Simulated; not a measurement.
# TaN/AlN/ZrN: predicting the current at a higher bias

How it was computed: unnamed code, plane waves with PAW datasets, PBE. The lower electrode is TaN (rock salt 111), the upper ZrN (rock salt 111) and the barrier 4 atomic planes of AlN (zinc blende 111), 7.1 Å between the electrodes' last planes; the interfaces come from a short slab relaxed first (with D3(BJ) where the barrier is layered). Density and potential are solved under bias with the ions held; a positive bias raises the lower lead's Fermi level. The zero-bias conductance is G₀ = 2.51e13 S/m². The mesh check is the change of the current on every other mesh point.

What is known so far:

```
V (V)  J (ampere/m²)  J / G₀V  mesh check (%)  lead misfit (meV)
−0.15       −4.72e12   1.2532               3                 40
+0.15        2.99e12   0.7937              19                 41
```

Q: Write J = G₀V (1 + aV + bV²), the first terms of a series in the bias, fix a and b from the two rows, and predict J at +0.8 V.

A: The odd part gives a = (0.7937 − 1.2532) / (2 × 0.15) = −1.532 V⁻¹, and the even part b = ((0.7937 + 1.2532) / 2 − 1) / 0.15² = 1.042 V⁻². At 0.8 V the bracket is 1 + (−1.225) + (0.667) = 0.441, so J = 8.88e12 ampere/m².

**The withheld run.** The run gave 1.10e13 ampere/m² (J / G₀V = 0.547), with a mesh check of 4 %. The prediction is 0.807 times that, too low by 19 %. The even part b rests on a departure from 1 smaller than the two mesh checks could make it, so its size and sign weren't secure. Whether higher terms of the series or mesh errors of the fitted rows make the miss wasn't traced.

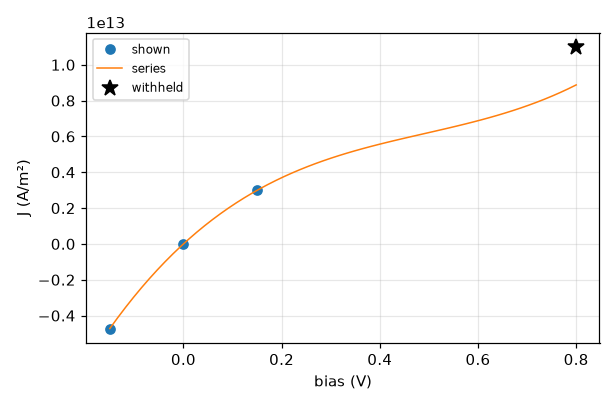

Series and withheld point.

**Limits.** The interfaces are ideal, one cell wide, strained to a common net and relaxed from one registry with their symmetry kept. No spin-orbit coupling, phonons, disorder or image charges enter. The rows shown are chosen by tests on error estimates (under 100 to 120 %), lead steps (under 150 meV, though the program warns over 25), intact interfaces and, for fits, a steady trend in the rows shown; the data set holds 87 series of this kind, and not all pass.

Measured cost of this study's runs, whether or not they are used above (PBE, cutoff 420 eV), all on 8 threads of Arm Neoverse V2, shared host:

| run | formula | atoms | k-mesh | wall time |
| --- | --- | --- | --- | --- |
| cell relaxation | TaN | 6 | 12×12×4 | 4 s |
| cell relaxation | ZrN | 6 | 12×12×4 | 3.5 s |
| relaxation of atoms | Zr2Ta2Al3N7 | 14 | 8×8×1 | 14 s |
| SCF and current under bias | Zr8Ta9Al2N18 | 37 | 12×12×1 | 21 min |

[Logs are printed without paths, hosts, clocks, repeated set-up lines and the standing remarks that a program may print on its own settings, such as how far it seeks lower states.]
